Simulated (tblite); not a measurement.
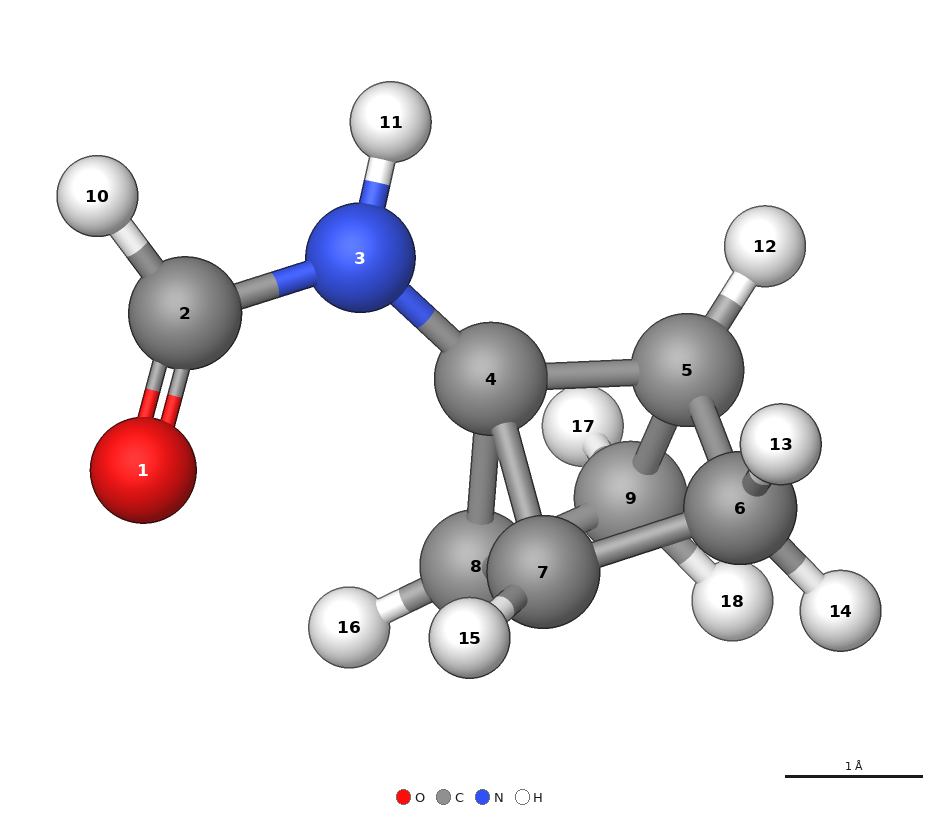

State: charge +1, doublet. The geometry was computed by an optimisation with GFN2-xTB. A GFN2-xTB frequency run at this geometry shows a minimum.

List the bonds and their lengths. Leave out bonds to hydrogen.

```tsv
bond	length (Å)	order
O1–C2	1.190	double
C2–N3	1.406	single
N3–C4	1.349	single
C4–C5	1.522	single
C4–C7	1.581	single
C4–C8	1.580	single
C5–C6	1.544	single
C5–C9	1.544	single
C6–C7	1.513	single
C7–C8	1.470	single
C8–C9	1.513	single
```

Run time: the GFN2-xTB harmonic vibrations run behind this (18 atoms in its input) took 0.63 s (wall time) on one thread of Arm Neoverse V1, with a peak memory of 0.18 GiB. The host was shared with other jobs, which can slow a run.
